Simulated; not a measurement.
## Geometry relaxation, with input and output: LaHg2 (part 1 of 2)

- system: LaHg2 (P6/mmm, 3 atoms in the cell)
- method: DFT PBE, scalar-relativistic, plane waves, PAW, no spin polarisation

The structure was built on a prototype by a generator; it need not be a known phase. Figures and captions count atoms from 1; the log counts them from 0 in places.

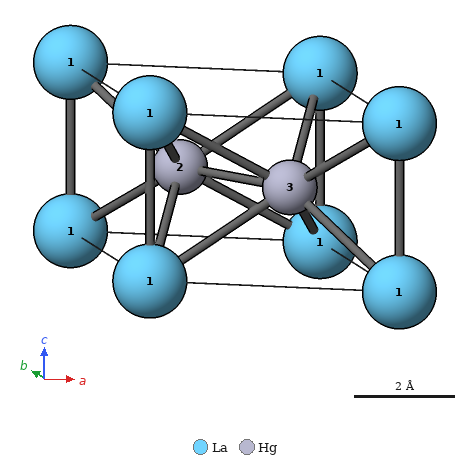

Fig. 1: The structure as given in the input (ball-and-stick view of the cell of the calculation, seen slightly off an axis; atoms are numbered from 1 in the order of the input). An atom can appear more than once, as a periodic image.

The input
```yaml
crystal:
  lattice:
    - [5.1347465207, 0.0, 0.0]
    - [-2.5673732604, 4.446820929, 0.0]
    - [0.0, 0.0, 3.4648353818]
  atoms:
    - { symbol: La, position: [0.0, 0.0, 0.0] }
    - { symbol: Hg, position: [0.3333333333, 0.6666666667, 0.5] }
    - { symbol: Hg, position: [0.6666666667, 0.3333333333, 0.5] }
basis:
  ecutwfc: 420
kpoints:
  mp_grid: { grid: [9, 9, 10] }
hamiltonian:
  xc: pbe
scf:
  occupations: { method: gaussian, width: 0.05 }
output:
  forces: true
  stress: true
  eigenvalues: true
relax:
  adjacent_minimum: "off"
  f_tol: 0.005
  max_steps: 80
  cell: { stress_tol: 0.05 }
```

Hardware: 8 threads of Arm Neoverse V2, 24 GiB of memory available, shared host.

Run as:
```bash
dft run input.yaml --threads 8 --pin off --max-ram 14336MiB --backend cpu --events-out ev --progress --plain --runs-dir out
```

The program's output
```
Engine: dft, aarch64-unknown-linux-gnu
Pseudopotentials: kind: paw
Pseudopotential: La, paw, valence charge 11, recommended cutoff 420 eV (normal), La.paw
Pseudopotential: Hg, paw, valence charge 20, recommended cutoff 420 eV (normal), Hg.paw
Functional definition: PBE
  parameter kappa = 0.804
  parameter beta = 0.06672455060314922
  exchange = pbe_x(kappa = kappa, mu = beta*pi^2/3)
  correlation = pbe_c(beta = beta)
Crystal: 3 atoms, lattice volume = 79.114 Å³
Basis set: ecut = 420 eV, 1565 PW (Γ), exchange–correlation on 72×72×48 points (8 copies of the dense FFT grid, shifted against one another)
Bands: 31, of which v1, the nominal top of the filled ones, is band 26 counted from 1 (25 counted from 0)
Symmetry: 24 space group operations
Space group: P6/mmm (ITA 191), of the structure as read, at distance tolerance 4.3e-5 Å
k-points: 72 of 810
Non-local potential: La, projectors of the file, l = 0: 3, l = 1: 2, l = 2: 2, l = 3: 3
Non-local potential: Hg, projectors of the file, l = 0: 3, l = 1: 2, l = 2: 2, l = 3: 1
PAW form: soft (Blöchl's): semilocal exchange-correlation on the pseudo side does not see the compensation charge
PAW one-centre angular grid: La, 590 points (default); XC on 64 Gauss nodes
PAW one-centre angular grid: Hg, 590 points (default); XC on 64 Gauss nodes
Initial density: superposition of atomic densities (neutral atoms: chi_scale 0, normalization atom), corrected by the library's trained network
Initial wavefunctions: pseudopotential atomic-orbital guess
Functional: x = pbe(κ = 0.804, μ = 0.2195149727645171), c = pbe(β = 0.06672455060314922)
SCF iter   1: F=—  HF=-33878.486970 eV  |F-HF|=—  |Δ(HF+E_count)|=         —  Δρ=2.61e-3  dr2=1.36e-2  ethr=1.77e-3  ⟨swp⟩=4.9  Hψ=7413  notcnv=0
preconditioner: auto → Kerker (q_TF=auto, 2.536 Å⁻¹)  [metal: Δε(μ)=0.032 eV  Ē_g=9.397 eV  σ=0.050 eV  W_gap=0.32  n_scr=26 (ndim 8)  ℏωp=24.0 eV  f_vac=0.000  D(μ)=2.62/eV (n_scr^D=20)]
SCF iter   2: F=—  HF=-33878.486240 eV  |F-HF|=—  |Δ(HF+E_count)|=   7.30e-4  Δρ=1.62e-3  dr2=5.45e-3  ethr=2.66e-5  ⟨swp⟩=2.2  Hψ=4092  notcnv=0  defer=69
SCF iter   3: F=—  HF=-33878.484944 eV  |F-HF|=—  |Δ(HF+E_count)|=   1.30e-3  Δρ=3.52e-4  dr2=1.99e-4  ethr=1.07e-5  ⟨swp⟩=2.2  Hψ=2748  notcnv=0  defer=69
SCF iter   4: F=—  HF=-33878.484911 eV  |F-HF|=—  |Δ(HF+E_count)|=   3.28e-5  Δρ=1.16e-4  dr2=1.26e-5  ethr=3.90e-7  ⟨swp⟩=2.2  Hψ=3723  notcnv=0  defer=69
SCF iter   5: F=—  HF=-33878.484936 eV  |F-HF|=—  |Δ(HF+E_count)|=   2.53e-5  Δρ=3.55e-5  dr2=7.99e-7  ethr=2.48e-8  ⟨swp⟩=2.0  Hψ=3467  notcnv=0  defer=69
SCF iter   6: F=-33878.484937 eV  HF=-33878.484937 eV  |F-HF|=3.57e-9  |Δ(HF+E_count)|=   9.72e-8  Δρ=7.46e-6  dr2=4.69e-8  ethr=1.96e-10  ⟨swp⟩=8.3  Hψ=10618  notcnv=0
SCF 1 converged in 6 iterations: F = -33878.484937 eV  dr2 = 4.69e-8
  greatest PAW one-centre occupation: 1.000 electrons in one spin orbital (limit 2), on the Hg atom at site 2 (counted from 0), in its partial waves of l = 0
relax step   1: F+E_penalty+E_count = -33878.48493657 eV  Δ(F+E_penalty+E_count) = +0.000e0 eV  max|allowed force component| = 2.220e-16 eV/Å  Δτ_max = 0.0000 Å  P = +0.716 GPa  Ω = 79.114 Å³  (6 SCF iters, dr2 threshold 1.00e-7 eV, accepted)
Crystal: 3 atoms, lattice volume = 80.751 Å³
Initial density: handed on by an earlier stage of this run
Initial wavefunctions: those handed on with the density
iter 1 solved again at ethr=7.50e-5 eV; its pass at ethr=3.10e-3 eV (dr2=3.83e-2 eV) is discarded
SCF iter   1: F=—  HF=-33878.508559 eV  |F-HF|=—  |Δ(HF+E_count)|=         —  Δρ=3.81e-3  dr2=3.84e-2  ethr=7.50e-5  ⟨swp⟩=1.3  Hψ=12547  notcnv=0
preconditioner: auto → Kerker (q_TF=auto, 2.527 Å⁻¹)  [metal: Δε(μ)=0.008 eV  Ē_g=9.399 eV  σ=0.050 eV  W_gap=0.09  n_scr=26 (ndim 8)  ℏωp=23.7 eV  f_vac=0.000  D(μ)=2.61/eV (n_scr^D=20)]
SCF iter   2: F=—  HF=-33878.502610 eV  |F-HF|=—  |Δ(HF+E_count)|=   5.95e-3  Δρ=1.95e-3  dr2=1.03e-2  ethr=7.50e-5  ⟨swp⟩=2.1  Hψ=2721  notcnv=0
SCF iter   3: F=—  HF=-33878.500376 eV  |F-HF|=—  |Δ(HF+E_count)|=   2.23e-3  Δρ=4.05e-4  dr2=2.97e-4  ethr=2.02e-5  ⟨swp⟩=2.1  Hψ=3242  notcnv=0
SCF iter   4: F=—  HF=-33878.500344 eV  |F-HF|=—  |Δ(HF+E_count)|=   3.22e-5  Δρ=1.02e-4  dr2=7.53e-6  ethr=5.82e-7  ⟨swp⟩=2.1  Hψ=3683  notcnv=0  defer=1
SCF iter   5: F=—  HF=-33878.500345 eV  |F-HF|=—  |Δ(HF+E_count)|=   9.93e-7  Δρ=2.60e-5  dr2=7.44e-7  ethr=1.48e-8  ⟨swp⟩=2.1  Hψ=3895  notcnv=0  defer=1
SCF iter   6: F=-33878.500345 eV  HF=-33878.500345 eV  |F-HF|=2.10e-8  |Δ(HF+E_count)|=   1.75e-9  Δρ=9.28e-6  dr2=7.79e-8  ethr=5.88e-10  ⟨swp⟩=7.3  Hψ=10815  notcnv=0
SCF 2 converged in 6 iterations: F = -33878.500345 eV  dr2 = 7.79e-8
relax step   2: F+E_penalty+E_count = -33878.50034469 eV  Δ(F+E_penalty+E_count) = -1.541e-2 eV  max|allowed force component| = 5.551e-17 eV/Å  Δτ_max = 0.0000 Å  P = -0.106 GPa  Ω = 80.751 Å³  energy of the carried Pulay correction = -3.572e-4 eV  (6 SCF iters, dr2 threshold 3.00e-7 eV, accepted)
Crystal: 3 atoms, lattice volume = 80.792 Å³
Basis set: ecut = 420 eV, 1579 PW (Γ), exchange–correlation on 72×72×48 points (8 copies of the dense FFT grid, shifted against one another)
iter 1 solved again at ethr=1.88e-5 eV; its pass at ethr=3.10e-3 eV (dr2=9.60e-3 eV) is discarded
SCF iter   1: F=—  HF=-33878.506564 eV  |F-HF|=—  |Δ(HF+E_count)|=         —  Δρ=2.28e-3  dr2=9.77e-3  ethr=1.88e-5  ⟨swp⟩=1.9  Hψ=13259  notcnv=0
preconditioner: auto → Kerker (q_TF=auto, 2.527 Å⁻¹)  [metal: Δε(μ)=0.011 eV  Ē_g=9.327 eV  σ=0.050 eV  W_gap=0.12  n_scr=26 (ndim 8)  ℏωp=23.7 eV  f_vac=0.000  D(μ)=2.54/eV (n_scr^D=20)]
SCF iter   2: F=—  HF=-33878.505233 eV  |F-HF|=—  |Δ(HF+E_count)|=   1.33e-3  Δρ=1.25e-3  dr2=2.97e-3  ethr=1.88e-5  ⟨swp⟩=1.2  Hψ=2245  notcnv=0
SCF iter   3: F=—  HF=-33878.504640 eV  |F-HF|=—  |Δ(HF+E_count)|=   5.93e-4  Δρ=1.76e-4  dr2=5.00e-5  ethr=5.82e-6  ⟨swp⟩=2.0  Hψ=2943  notcnv=0
SCF iter   4: F=—  HF=-33878.504660 eV  |F-HF|=—  |Δ(HF+E_count)|=   1.97e-5  Δρ=4.61e-5  dr2=1.47e-6  ethr=9.81e-8  ⟨swp⟩=2.0  Hψ=3946  notcnv=0
SCF iter   5: F=-33878.504660 eV  HF=-33878.504660 eV  |F-HF|=1.81e-8  |Δ(HF+E_count)|=   3.57e-7  Δρ=1.24e-5  dr2=1.36e-7  ethr=5.88e-10  ⟨swp⟩=7.5  Hψ=11380  notcnv=0
SCF 3 converged in 5 iterations: F = -33878.504660 eV  dr2 = 1.36e-7
relax step   3: F+E_penalty+E_count = -33878.50465990 eV  Δ(F+E_penalty+E_count) = -4.315e-3 eV  max|allowed force component| = 1.419e-16 eV/Å  Δτ_max = 0.0000 Å  P = +0.180 GPa  Ω = 80.792 Å³  energy of the carried Pulay correction = -3.700e-4 eV  (5 SCF iters, dr2 threshold 3.00e-7 eV, accepted)
Crystal: 3 atoms, lattice volume = 81.073 Å³
iter 1 solved again at ethr=6.15e-7 eV; its pass at ethr=3.10e-3 eV (dr2=3.14e-4 eV) is discarded
SCF iter   1: F=—  HF=-33878.504799 eV  |F-HF|=—  |Δ(HF+E_count)|=         —  Δρ=4.01e-4  dr2=4.04e-4  ethr=6.15e-7  ⟨swp⟩=2.3  Hψ=12048  notcnv=0
preconditioner: auto → Kerker (q_TF=auto, 2.525 Å⁻¹)  [metal: Δε(μ)=0.006 eV  Ē_g=9.308 eV  σ=0.050 eV  W_gap=0.07  n_scr=26 (ndim 8)  ℏωp=23.7 eV  f_vac=0.000  D(μ)=2.11/eV (n_scr^D=8)]
SCF iter   2: F=—  HF=-33878.504727 eV  |F-HF|=—  |Δ(HF+E_count)|=   7.21e-5  Δρ=1.92e-4  dr2=1.02e-4  ethr=6.15e-7  ⟨swp⟩=2.2  Hψ=2732  notcnv=0
SCF iter   3: F=—  HF=-33878.504698 eV  |F-HF|=—  |Δ(HF+E_count)|=   2.84e-5  Δρ=6.12e-5  dr2=4.22e-6  ethr=1.99e-7  ⟨swp⟩=2.1  Hψ=3287  notcnv=0
SCF iter   4: F=—  HF=-33878.504748 eV  |F-HF|=—  |Δ(HF+E_count)|=   4.96e-5  Δρ=1.38e-5  dr2=2.21e-7  ethr=8.27e-9  ⟨swp⟩=2.2  Hψ=4028  notcnv=0
SCF iter   5: F=-33878.504748 eV  HF=-33878.504748 eV  |F-HF|=8.59e-10  |Δ(HF+E_count)|=  3.78e-10  Δρ=4.29e-6  dr2=1.81e-8  ethr=1.90e-10  ⟨swp⟩=6.4  Hψ=10463  notcnv=0
SCF 4 converged in 5 iterations: F = -33878.504748 eV  dr2 = 1.81e-8
relax step   4: F+E_penalty+E_count = -33878.50474798 eV  Δ(F+E_penalty+E_count) = -8.808e-5 eV  max|allowed force component| = 2.344e-16 eV/Å  Δτ_max = 0.0000 Å  P = -0.009 GPa  Ω = 81.073 Å³  energy of the carried Pulay correction = -4.299e-4 eV  (5 SCF iters, dr2 threshold 9.71e-8 eV, accepted)
Basis set: ecut = 420 eV, 1579 PW (Γ), exchange–correlation on 72×72×50 points (8 copies of the dense FFT grid, shifted against one another)
Initial wavefunctions: pseudopotential atomic-orbital guess (no wavefunctions were taken with the density)
iter 1 solved again at ethr=2.87e-8 eV; its pass at ethr=3.10e-3 eV (dr2=1.46e-5 eV) is discarded
SCF iter   1: F=—  HF=-33878.504813 eV  |F-HF|=—  |Δ(HF+E_count)|=         —  Δρ=2.47e-4  dr2=1.66e-6  ethr=2.87e-8  ⟨swp⟩=4.0  Hψ=15451  notcnv=0
preconditioner: auto → Kerker (q_TF=auto, 2.525 Å⁻¹)  [metal: Δε(μ)=0.010 eV  Ē_g=9.295 eV  σ=0.050 eV  W_gap=0.11  n_scr=26 (ndim 8)  ℏωp=23.7 eV  f_vac=0.000  D(μ)=2.03/eV (n_scr^D=8)]
SCF iter   2: F=—  HF=-33878.505066 eV  |F-HF|=—  |Δ(HF+E_count)|=   2.53e-4  Δρ=1.25e-4  dr2=4.30e-7  ethr=3.25e-9  ⟨swp⟩=2.0  Hψ=3006  notcnv=0
SCF iter   3: F=—  HF=-33878.505151 eV  |F-HF|=—  |Δ(HF+E_count)|=   8.58e-5  Δρ=3.15e-6  dr2=2.01e-9  ethr=8.42e-10  ⟨swp⟩=2.3  Hψ=3601  notcnv=0
SCF iter   4: F=—  HF=-33878.505151 eV  |F-HF|=—  |Δ(HF+E_count)|=   2.47e-8  Δρ=9.26e-7  dr2=4.69e-10  ethr=3.95e-12  ⟨swp⟩=2.0  Hψ=4023  notcnv=0
SCF iter   5: F=-33878.505151 eV  HF=-33878.505151 eV  |F-HF|=2.18e-11  |Δ(HF+E_count)|=   1.28e-9  Δρ=1.93e-7  dr2=2.50e-11  ethr=1.00e-12  ⟨swp⟩=5.6  Hψ=12168  notcnv=0
SCF 5 converged in 5 iterations: F = -33878.505151 eV  dr2 = 2.50e-11
relax step   5: F+E_penalty+E_count = -33878.50515148 eV  Δ(F+E_penalty+E_count) = -4.035e-4 eV  max|allowed force component| = 2.591e-16 eV/Å  Δτ_max = 0.0000 Å  P = -0.011 GPa  Ω = 81.073 Å³  stress off target by 1.23e-2 GPa  SCF on the basis re-selected at this cell (its energy is not comparable with the rows above)  (5 SCF iters)
```

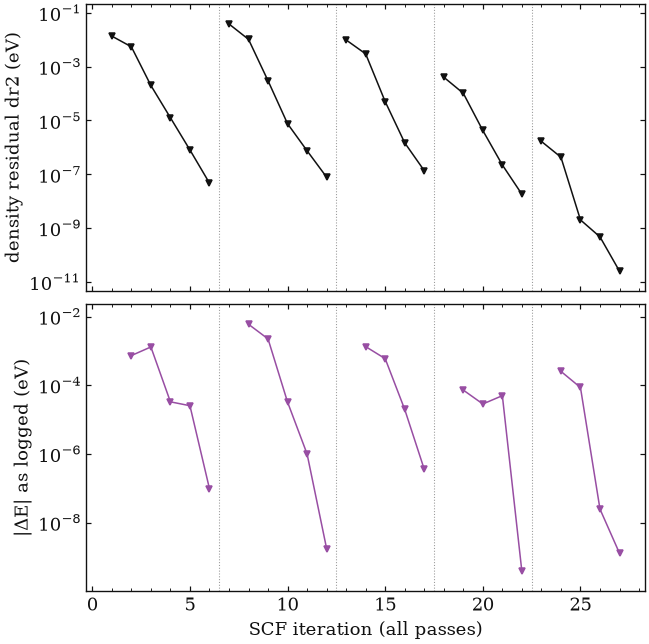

Fig. 2: Convergence of the self-consistent field: density residual dr2 and size of the energy change against the SCF iteration. The dotted lines part the SCF passes of the relaxation: geometry steps, rejected trials and re-solves on a re-selected basis. The 5 passes take 5 to 6 iterations each, 27 in all.

The PBE cell relaxation behind this (3 atoms in its input) took 5.9 s on 8 threads of Arm Neoverse V2. The machine was shared with other jobs. The program was a development build.
